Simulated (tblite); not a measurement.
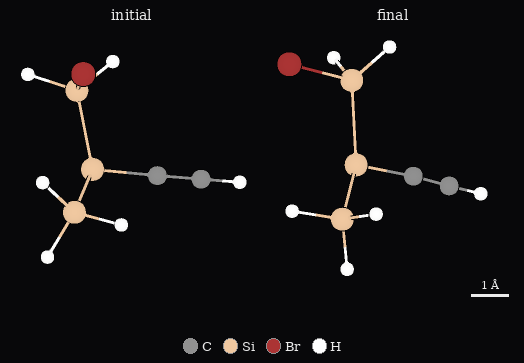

The structure of C$_{2}$H$_{6}$BrSi$_{3}$ (multiplicity 2) before (left) and after (right) a relaxation, at one scale.

Style: ball-and-stick. Shown from a free direction.

Computed with tblite 0.8.0, GFN2-xTB geometry optimisation, gas phase. 

**What changed between the two?**

The Br atom moves most after the best rigid fit: 1.71 Å. By element the largest moves are Br 1.71 Å, H 1.46 Å, C 0.69 Å, Si 0.45 Å. Among the contacts that change: Si–Si 2.226 → 2.313 Å, C–Si 1.819 → 1.846 Å, C–H 1.079 → 1.053 Å, H–Si 1.488 → 1.465 Å. Among the angles between lasting bonds that change: Si–Si–Si 107.6° → 127.8°, Si–Si–H 106.5° → 126.0°, Br–Si–H 111.1° → 100.2°. Among other motions, groups turn about Si–Si by about 50°. After 133 geometry steps the energy has fallen by 49.5 kJ/mol.

The GFN2-xTB geometry optimisation behind this (12 atoms in its input) took 1 s of wall time on one thread of Arm Neoverse V2, with a peak memory of 0.18 GiB. The host was shared with other jobs, which can slow a run.
